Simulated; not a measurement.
SrPb: single-point calculation

- system: SrPb (Cmcm, 4 atoms in the cell)
- method: DFT PBE, scalar-relativistic, plane waves, PAW, no spin polarisation

The structure was built on a prototype by a generator; it need not be a known phase. Figures and captions count atoms from 1; the log counts them from 0 in places.

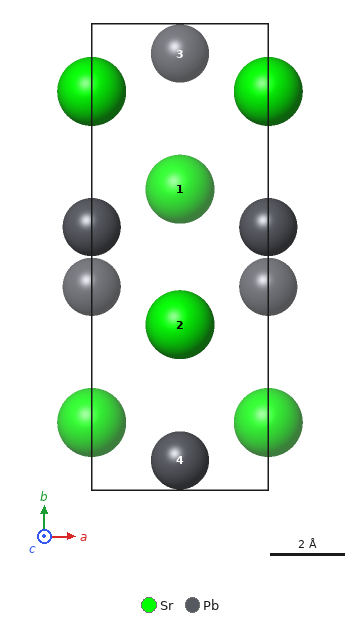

The input geometry (spheres-only view of the cell 2 times as large as that of the calculation, set on its symmetry axes, along the c axis; atoms are numbered from 1 in the order of the input).

**The input**
```yaml
crystal:
  lattice:
    - [2.3924303548, -6.3220827654, 0.0]
    - [2.3924303548, 6.3220827654, 0.0]
    - [0.0, 0.0, 4.7148117112]
  atoms:
    - { symbol: Sr, position: [0.85475, 0.14525, 0.25] }
    - { symbol: Sr, position: [0.14525, 0.85475, 0.75] }
    - { symbol: Pb, position: [0.564, 0.436, 0.25] }
    - { symbol: Pb, position: [0.436, 0.564, 0.75] }
basis:
  ecutwfc: 420
kpoints:
  mp_grid: { grid: [4, 4, 4] }
hamiltonian:
  xc: pbe
scf:
  occupations: { method: gaussian, width: 0.1 }
output:
  forces: true
  stress: true
  eigenvalues: true
```

Run as:
```bash
dft run input.yaml --threads 2 --pin off --max-ram 5632MiB --backend cpu --events-out ev --progress --plain --runs-dir out
```

**The program's output**
```
Engine: dft, aarch64-unknown-linux-gnu
Pseudopotentials: kind: paw
Pseudopotential: Sr, paw, valence charge 10, recommended cutoff 420 eV (normal), Sr.paw
Pseudopotential: Pb, paw, valence charge 14, recommended cutoff 420 eV (normal), Pb.paw
Functional definition: PBE
  parameter kappa = 0.804
  parameter beta = 0.06672455060314922
  exchange = pbe_x(kappa = kappa, mu = beta*pi^2/3)
  correlation = pbe_c(beta = beta)
Crystal: 4 atoms, lattice volume = 142.624 Å³
Basis set: ecut = 420 eV, 2777 PW (Γ), exchange–correlation on 96×96×64 points (8 copies of the dense FFT grid, shifted against one another)
Bands: 29, of which v1, the nominal top of the filled ones, is band 24 counted from 1 (23 counted from 0)
Symmetry: 8 space group operations
Space group: Cmcm (ITA 63), of the structure as read, at distance tolerance 5.2e-5 Å
k-points: 21 of 64
Non-local potential: Sr, projectors of the file, l = 0: 3, l = 1: 2, l = 2: 2
Non-local potential: Pb, projectors of the file, l = 0: 2, l = 1: 2, l = 2: 2, l = 3: 2
PAW form: soft (Blöchl's): semilocal exchange-correlation on the pseudo side does not see the compensation charge
PAW one-centre angular grid: Sr, 110 points (default); XC on 64 Gauss nodes
PAW one-centre angular grid: Pb, 590 points (default); XC on 64 Gauss nodes
Initial density: superposition of atomic densities (neutral atoms: chi_scale 0, normalization atom), corrected by the library's trained network
Initial wavefunctions: pseudopotential atomic-orbital guess
Functional: x = pbe(κ = 0.804, μ = 0.2195149727645171), c = pbe(β = 0.06672455060314922)
SCF iter   1: F=—  HF=-30902.944653 eV  |F-HF|=—  |Δ(HF+E_count)|=         —  Δρ=1.84e-3  dr2=1.05e-2  ethr=1.77e-3  ⟨swp⟩=10.8  Hψ=3841  notcnv=0
preconditioner: auto → Kerker (q_TF=auto, 2.275 Å⁻¹)  [metal: Δε(μ)=0.071 eV  Ē_g=15.413 eV  σ=0.100 eV  W_gap=0.34  n_scr=26 (ndim 8)  ℏωp=20.6 eV  f_vac=0.000  D(μ)=2.05/eV (n_scr^D=8)]
SCF iter   2: F=—  HF=-30902.944127 eV  |F-HF|=—  |Δ(HF+E_count)|=   5.25e-4  Δρ=1.20e-3  dr2=4.92e-3  ethr=2.18e-5  ⟨swp⟩=2.1  Hψ=1157  notcnv=0
SCF iter   3: F=—  HF=-30902.943405 eV  |F-HF|=—  |Δ(HF+E_count)|=   7.22e-4  Δρ=2.32e-4  dr2=2.89e-4  ethr=1.02e-5  ⟨swp⟩=2.1  Hψ=772  notcnv=0
SCF iter   4: F=—  HF=-30902.943392 eV  |F-HF|=—  |Δ(HF+E_count)|=   1.33e-5  Δρ=1.15e-4  dr2=4.64e-5  ethr=6.03e-7  ⟨swp⟩=2.9  Hψ=1030  notcnv=0
SCF iter   5: F=—  HF=-30902.943378 eV  |F-HF|=—  |Δ(HF+E_count)|=   1.33e-5  Δρ=3.79e-5  dr2=5.93e-6  ethr=9.66e-8  ⟨swp⟩=2.2  Hψ=807  notcnv=0
SCF iter   6: F=—  HF=-30902.943378 eV  |F-HF|=—  |Δ(HF+E_count)|=   8.48e-7  Δρ=1.36e-5  dr2=3.07e-7  ethr=1.24e-8  ⟨swp⟩=3.0  Hψ=1101  notcnv=0
SCF iter   7: F=-30902.943378 eV  HF=-30902.943378 eV  |F-HF|=1.91e-9  |Δ(HF+E_count)|=   7.28e-8  Δρ=3.39e-6  dr2=2.02e-8  ethr=2.08e-10  ⟨swp⟩=10.7  Hψ=3307  notcnv=0
SCF 1 converged in 7 iterations: F = -30902.943378 eV  dr2 = 2.02e-8
  greatest PAW one-centre occupation: 0.987 electrons in one spin orbital (limit 2), on the Sr atom at site 1 (counted from 0), in its partial waves of l = 0
```

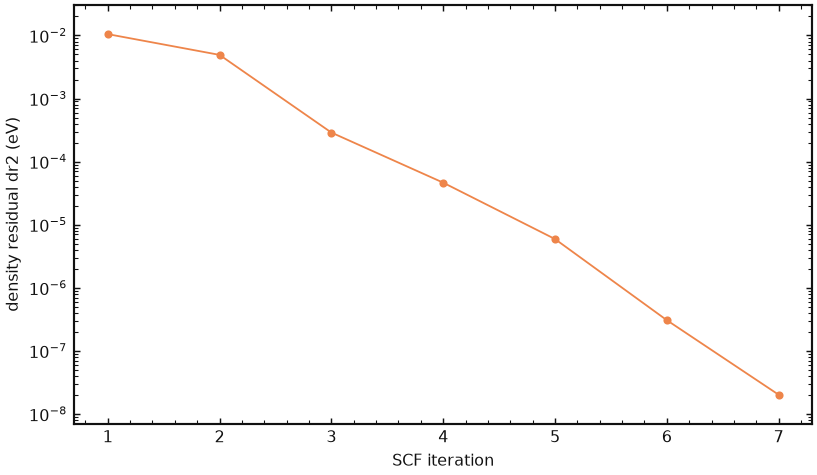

Convergence of the self-consistent field: density residual dr2 against the SCF iteration. The residual falls at every step.

```
SCF converged after 7 iterations
Free energy (F): -30902.943378 eV
Harris-Foulkes:  -30902.943378 eV  (|F-HF|=1.91e-9)
Internal energy: -30902.932906 eV  (E = F + TS)
E sigma→0 (E₀):  -30902.938142 eV
Entropy (-TS):   -0.010471 eV (-2.618 meV/atom)
Fermi energy:    8.780982 eV
--- Per-component energies (eV) ---
  E_band       = -322.700219
  E_kinetic    = 1075.088779
  E_local      = -4015.555934  (includes V_loc(G=0)·N_el)
  E_nonlocal   = 1102.635380
  E_hartree    = 1433.421861
  E_xc         = -787.373583
  E_vxc        = -588.733850  (∫ρ·V_xc dr)
  E_paw        = -26207.543225  (= ΣΔE_a)
  E_vpaw       = -762.980382  (= ΣTr[D̂ρ^β])
  E_aug_tail   = 0.000095  (compensation charges beyond the density's cutoff)
  E_ewald      = -3503.606278
  E_smearing   = -0.010471  (= −TS)
  E_closure    = 0.000000  (closes the sum)
  Σ components = -30902.943378   (vs F -30902.943378, Δ=0.00e0)
--- Forces (eV/Å), atoms counted from 1 ---
  atom   1  Sr     0.00000000    -0.13257559    -0.00000000
  atom   2  Sr     0.00000000     0.13257559     0.00000000
  atom   3  Pb     0.00000000    -1.82850284    -0.00000000
  atom   4  Pb     0.00000000     1.82850284     0.00000000
  max |Σ_I F_I| component: 0.00e0 eV/Å
--- Stress (GPa, compression-positive) ---
        2.537352      -0.000000      -0.000000
       -0.000000       1.808975       0.000000
       -0.000000       0.000000       5.228582
  P = ⅓ Tr σ = 3.1916 GPa (31.916 kbar)
--- Band table (eV; the first three rows and the last of 21) ---
  k-point 0: bands = ["-27.3220", "-27.3087", "-9.4325", "-9.3966", "-9.3360", "-9.3331", "-9.2920", "-9.2635", "-8.4307", "-8.1856", "-8.1767", "-8.1059", "-7.9396", "-7.7857", "-7.7609", "-7.7600", "-7.6962", "-7.6339", "-1.7074", "2.1788", "6.6663", "7.1629", "7.5451", "8.3381", "10.0640", "10.3468", "10.4488", "10.9871", "11.3567"]
  k-point 1: bands = ["-27.3194", "-27.3100", "-9.4079", "-9.3985", "-9.3533", "-9.3521", "-9.3040", "-9.3012", "-8.4547", "-8.2425", "-8.0651", "-8.0573", "-7.9726", "-7.8279", "-7.7839", "-7.7424", "-7.6888", "-7.6025", "-1.2465", "1.6073", "5.8809", "7.0629", "7.6920", "8.8405", "9.3633", "9.6262", "10.4969", "10.8282", "11.7231"]
  k-point 2: bands = ["-27.3140", "-27.3140", "-9.3853", "-9.3853", "-9.3644", "-9.3644", "-9.3400", "-9.3400", "-8.3854", "-8.3854", "-8.0113", "-8.0113", "-7.9022", "-7.9022", "-7.7572", "-7.7572", "-7.6442", "-7.6442", "0.0437", "0.0437", "6.5113", "6.5113", "8.2558", "8.2558", "8.4611", "8.4611", "11.3201", "11.3201", "12.7770"]
  k-point 20: bands = ["-27.3140", "-27.3140", "-9.4252", "-9.4252", "-9.3822", "-9.3822", "-9.2882", "-9.2882", "-8.3826", "-8.3826", "-8.0174", "-8.0174", "-7.8989", "-7.8989", "-7.7558", "-7.7558", "-7.6420", "-7.6420", "0.1373", "0.1373", "5.6810", "5.6810", "8.5279", "8.5279", "10.0976", "10.0976", "11.0004", "11.0004", "11.3971"]
```

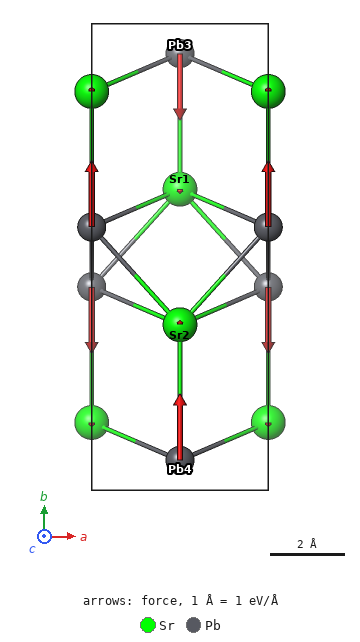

Forces on the atoms as red arrows (ball-and-stick view of the cell 2 times as large as that of the calculation, set on its symmetry axes, along the c axis; atoms are numbered from 1 in the order of the input). The largest act on Pb3, Pb4 (1.83 eV/Å). The geometry is not a stationary point of this energy.

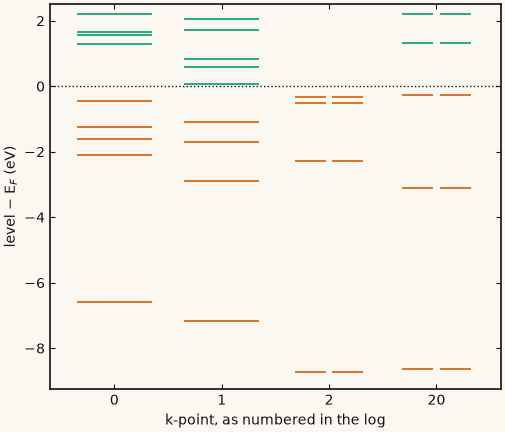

Kohn–Sham levels near the Fermi level (dotted) at the few k-points that the log prints; levels within 0.02 eV of each other stand side by side. The system is metallic on the full mesh.

**Key numbers**

| quantity | value |
| --- | --- |
| outcome | converged |
| space group (tolerance 0.01 Å) | Cmcm (63) |
| electrons treated | 48 |
| free energy | −30902.9434 eV |
| Fermi energy | 8.781 eV |
| gap on the k-point mesh | none (metallic) |
| pressure | 3.19 GPa |
| largest force (length of the vector) | 1.829 eV/Å |
| hardware | 2 threads of Arm Neoverse V2, 24 GiB of memory available, shared host |
| wall time | 2.8 s (CPU time 5.4 s) |
| peak memory | 0.42 GiB |

Spin–orbit coupling is left out, which matters for Pb.
